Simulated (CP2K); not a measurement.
**PM6 run of C2H2O2S (SMILES S=C1OCO1)**

What is the vertical electron affinity of C2H2O2S at PM6? 

The results are computed with CP2K 2026.2.

1 further run of the same task is left out (set aside as unsound or not needed).

### 1 The structure to begin with

C2H2O2S has 7 atoms, charge 0, and is taken as a singlet. As SMILES, `S=C1OCO1`. The coordinates come from a GFN2-xTB relaxation.

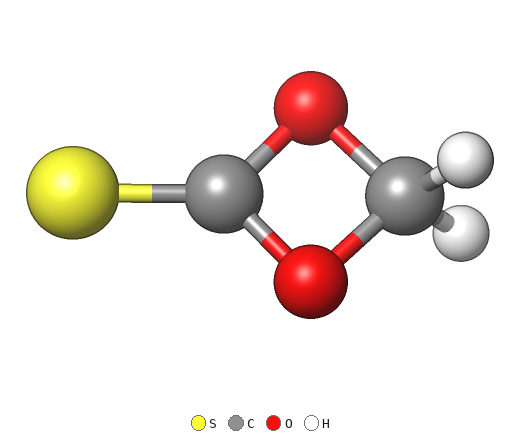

Viewed from a chosen angle; sulfur yellow, carbon grey, oxygen red, hydrogen white.

### 2 Energy and forces at PM6

The input, calc.inp:

```
&FORCE_EVAL
   METHOD Quickstep
   &DFT
      CHARGE 0
      MULTIPLICITY 1
      &QS
         METHOD PM6
         EPS_DEFAULT 1.0E-10
         &SE
            &COULOMB
               CUTOFF [angstrom] 50
               RC_RANGE [angstrom] 0
            &END COULOMB
            &EXCHANGE
               CUTOFF [angstrom] 50
               RC_RANGE [angstrom] 0
            &END EXCHANGE
         &END SE
      &END QS
      &POISSON
         PERIODIC NONE
         POISSON_SOLVER ANALYTIC
      &END POISSON
      &SCF
         SCF_GUESS ATOMIC
         EPS_SCF 1.0E-07
         MAX_SCF 150
         ADDED_MOS 4
         &DIAGONALIZATION
            ALGORITHM STANDARD
         &END DIAGONALIZATION
         &MIXING
            METHOD DIRECT_P_MIXING
            ALPHA 0.4
         &END MIXING
      &END SCF
      &PRINT
         &MOMENTS
            PERIODIC F
            REFERENCE COM
            MAX_MOMENT 1
         &END MOMENTS
         &MO ON
            ENERGIES T
            OCCUPATION_NUMBERS T
            NDIGITS 6
            &EACH
               QS_SCF 0
            &END EACH
            ADD_LAST NUMERIC
         &END MO
         &HIRSHFELD OFF
         &END HIRSHFELD
      &END PRINT
   &END DFT
   &SUBSYS
      &CELL
         ABC [angstrom] 14.2 15.9 13.6
         PERIODIC NONE
      &END CELL
      &COORD
         S      5.998470     6.005120     6.795410
         C      6.693480     7.435290     6.797370
         O      6.306920     8.645340     6.303470
         C      7.531290     9.146970     6.799840
         O      7.886190     7.870980     7.294670
         H      8.201530     9.503440     6.011860
         H      7.403210     9.894880     7.588140
      &END COORD
   &END SUBSYS
   &PRINT
      &FORCES ON
      &END FORCES
   &END PRINT
&END FORCE_EVAL

&GLOBAL
   PROJECT_NAME calc
   RUN_TYPE ENERGY_FORCE
   PRINT_LEVEL MEDIUM
&END GLOBAL
```

Launch:

```
$ OMP_NUM_THREADS=1 cp2k.psmp calc.inp > calc.out
```

The log of the run:

```text
CP2K| version string:                                       CP2K version 2026.2
[...]
 GLOBAL| Method name                                                        CP2K
[...]
 GLOBAL| Run type                                                   ENERGY_FORCE
[...]
                             - Atoms:                                          7
[...]
                             - Spherical basis functions:                     27
[...]
 Number of electrons:                                                         28
[...]
     1 P_Mix/Diag. 0.40E+00    0.0     0.70678585       -31.8855825777 -3.19E+01
[...]
    26 DIIS/Diag.  0.67E-07    0.0     0.00000007       -37.7544215808 -1.35E-13
  *** SCF run converged in    26 steps ***
  Core-core repulsion energy [eV]:                           2037.32755632049634
  Core Hamiltonian energy [eV]:                             -1672.61479274261615
  Two-electron integral energy [eV]:                        -2784.12564299059204
  Electronic energy [eV]:                                   -3064.67761423791217
  Total energy [eV]:                                        -1027.35005791741605
  Atomic reference energy [eV]:                              1026.27904788571550
  Heat of formation [kcal/mol]:                               -24.69808002129609
[...]
 SE_DIPOLE| Moment [Debye]         -1.38173822      -2.83559676      -0.00067442
 SE_DIPOLE| Derivative [a.u.]       0.00000000       0.00000000       0.00000000
 ENERGY| Total FORCE_EVAL ( QS ) energy [hartree]            -37.754421580800525
 FORCES| Atomic forces [hartree/bohr]
 FORCES|   Atom     x               y               z               |f|
 FORCES|      1  1.59212438E-03  3.60798070E-03 -3.81309327E-05   3.94383554E-03
 FORCES|      2 -3.04699825E-02 -6.34435963E-02  1.08957423E-04   7.03812589E-02
 FORCES|      3 -5.48510836E-02  9.48578028E-03 -3.00546330E-02   6.32605909E-02
 FORCES|      4  4.18551927E-02  8.45238469E-02  2.20621822E-04   9.43195978E-02
 FORCES|      5  4.05209834E-02 -3.70420116E-02  2.97955861E-02   6.24646914E-02
 FORCES|      6  3.27829231E-03  2.45597653E-04 -5.13483200E-03   6.09704997E-03
 FORCES|      7 -1.92552677E-03  2.62240226E-03  5.10243054E-03   6.05140020E-03
 FORCES| Sum     8.32667268E-17  8.88178420E-16  5.68989300E-16
 FORCES| Total atomic force                                       1.05808463E-15
[...]
```

Run time: 1.1 s. Hardware: 1 thread of Intel Xeon Platinum 8488C (Sapphire Rapids), shared host; peak memory 0.18 GiB.

### 3 The doublet anion

The input, job.inp:

```
&GLOBAL
  PROJECT job
  RUN_TYPE ENERGY_FORCE
  PRINT_LEVEL MEDIUM
&END GLOBAL

&FORCE_EVAL
  METHOD Quickstep
  &DFT
    CHARGE -1
    MULTIPLICITY 2
    LSD T
    &QS
      METHOD PM6
      EPS_DEFAULT 1.0E-10
      &SE
        &COULOMB
          CUTOFF [angstrom] 50
          RC_RANGE [angstrom] 0
        &END COULOMB
        &EXCHANGE
          CUTOFF [angstrom] 50
          RC_RANGE [angstrom] 0
        &END EXCHANGE
      &END SE
    &END QS
    ! cluster boundary conditions
    &POISSON
      PERIODIC NONE
      POISSON_SOLVER ANALYTIC
    &END POISSON
    ! self-consistent field
    &SCF
      SCF_GUESS ATOMIC
      EPS_SCF 1.0E-07
      MAX_SCF 100
      ADDED_MOS 4
      &DIAGONALIZATION
        ALGORITHM STANDARD
      &END DIAGONALIZATION
      &MIXING
        METHOD DIRECT_P_MIXING
        ALPHA 0.4
      &END MIXING
    &END SCF
    ! extra output
    &PRINT
      &MOMENTS
        PERIODIC F
        REFERENCE COM
        MAX_MOMENT 1
      &END MOMENTS
      &MO ON
        ENERGIES T
        OCCUPATION_NUMBERS T
        NDIGITS 6
        &EACH
          QS_SCF 0
        &END EACH
        ADD_LAST NUMERIC
      &END MO
      &HIRSHFELD OFF
      &END HIRSHFELD
    &END PRINT
  &END DFT
  ! structure
  &SUBSYS
    ! box in angstrom
    &CELL
      ABC [angstrom] 14.2 15.9 13.6
      PERIODIC NONE
    &END CELL
    &COORD
      S      5.998470     6.005120     6.795410
      C      6.693480     7.435290     6.797370
      O      6.306920     8.645340     6.303470
      C      7.531290     9.146970     6.799840
      O      7.886190     7.870980     7.294670
      H      8.201530     9.503440     6.011860
      H      7.403210     9.894880     7.588140
    &END COORD
  &END SUBSYS
  ! extra output
  &PRINT
    &FORCES ON
    &END FORCES
  &END PRINT
&END FORCE_EVAL
```

Launch:

```
$ OMP_NUM_THREADS=1 cp2k.psmp -i job.inp -o job.out
```

The log of the run:

```text
CP2K| version string:                                       CP2K version 2026.2
[...]
 GLOBAL| Method name                                                        CP2K
[...]
 GLOBAL| Run type                                                   ENERGY_FORCE
[...]
                             - Atoms:                                          7
[...]
                             - Spherical basis functions:                     27
[...]
 Number of electrons:                                                         15
[...]
     1 P_Mix/Diag. 0.40E+00    0.0     0.32937536       -32.0810194047 -3.21E+01
[...]
    78 DIIS/Diag.  0.10E-06    0.0     0.00000010       -37.8107246984 -1.92E-13
  *** SCF run converged in    78 steps ***
  Core-core repulsion energy [eV]:                           2037.32755632049634
  Core Hamiltonian energy [eV]:                             -1711.37742664170514
  Two-electron integral energy [eV]:                        -2709.66454668561391
  Electronic energy [eV]:                                   -3066.20969998451210
  Total energy [eV]:                                        -1028.88214366401598
  Atomic reference energy [eV]:                              1026.27904788571550
  Heat of formation [kcal/mol]:                               -60.02881946258311
[...]
 SE_DIPOLE| Moment [Debye]         -2.85407515      -5.85416119      -0.00438008
 SE_DIPOLE| Derivative [a.u.]       0.00000000       0.00000000       0.00000000
 ENERGY| Total FORCE_EVAL ( QS ) energy [hartree]            -37.810724698447252
 FORCES| Atomic forces [hartree/bohr]
 FORCES|   Atom     x               y               z               |f|
 FORCES|      1 -9.08941286E-03 -1.84231683E-02 -1.04116115E-04   2.05436462E-02
 FORCES|      2 -3.57731797E-02 -7.40474785E-02  1.79628684E-04   8.22361339E-02
 FORCES|      3 -5.64204105E-02  4.37336696E-02 -3.93158108E-02   8.14961935E-02
 FORCES|      4  3.30522358E-02  6.65226842E-02  1.81174241E-04   7.42815632E-02
 FORCES|      5  6.85039792E-02 -1.73463815E-02  3.90963493E-02   8.07602418E-02
 FORCES|      6  1.35738573E-03 -8.58225254E-04 -2.94300602E-03   3.35266029E-03
 FORCES|      7 -1.63059769E-03  4.18899749E-04  2.90578075E-03   3.35825663E-03
 FORCES| Sum    -7.77156117E-16 -5.55111512E-16 -8.18789481E-16
 FORCES| Total atomic force                                       1.25798912E-15
[...]
```

Run time: 1.2 s. Hardware: 1 thread of Intel Xeon Platinum 8488C (Sapphire Rapids), shared host; peak memory 0.18 GiB.

### 4 What came out

At PM6:

| quantity | value |
| --- | --- |
| singlet C2H2O2S: total energy | -37.75442 Eh |
| singlet C2H2O2S: dipole moment | 3.15 D |
| singlet C2H2O2S: HOMO energy | -9.68 eV |
| singlet C2H2O2S: LUMO energy | -0.87 eV |
| singlet C2H2O2S: HOMO–LUMO gap | 8.82 eV |
| singlet C2H2O2S: heat of formation at this unrelaxed shape | -24.7 kcal/mol |
| singlet C2H2O2S: largest force on an atom | 4.850 eV/Å |
| doublet anion: total energy | -37.81072 Eh |
| doublet anion: HOMO energy (highest over α and β) | -2.10 eV |
| doublet anion: LUMO energy (lowest over α and β) | 5.43 eV |
| doublet anion: heat of formation at this unrelaxed shape | -60.0 kcal/mol |
| doublet anion: largest force on an atom | 4.229 eV/Å |
| vertical electron affinity (to the doublet anion) | 1.532 eV |

**Reading.** At fixed nuclei the extra electron is bound by 1.53 eV (35 kcal/mol). The largest force (singlet C2H2O2S) is 4.85 eV/Å: the shape isn't a stationary point for this species at this level. A minimal valence basis can't be trusted even for the sign of an electron affinity.
